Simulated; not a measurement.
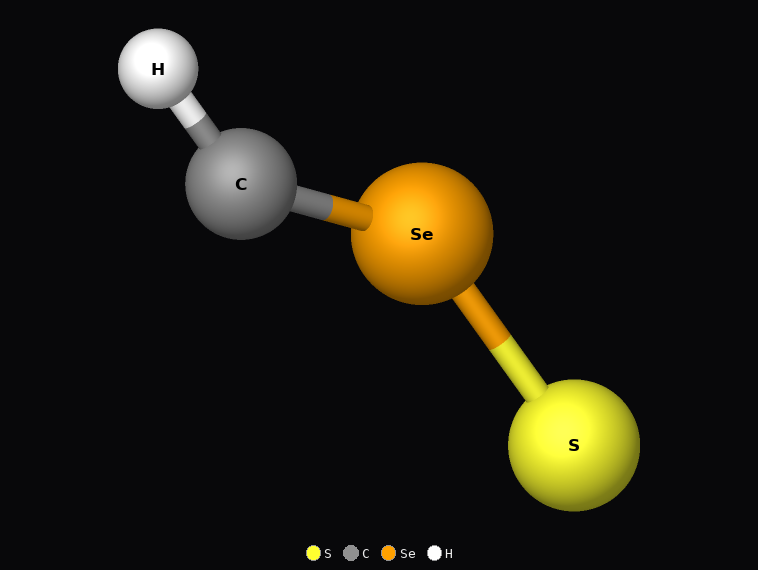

The species has charge +1 and is a spin singlet. Computed geometry: PBE0-D4/def2-TZVP optimisation. No frequency run is at hand to confirm it as a minimum. Level of theory: RKS PBE0-D4/def2-TZVPP.

What does the calculation give?

The species is CHSSe(+).
- HOMO energy (Kohn–Sham orbital): −13.81 eV
- LUMO energy (Kohn–Sham orbital): −10.88 eV
- HOMO–LUMO gap: 2.93 eV

Run time: a run of the PBE0-D4/def2-TZVPP calculation behind this (4 atoms in its input) took 1.5 s of wall time on 2 threads of Arm Neoverse V2. The host was shared, and the program was a development build.
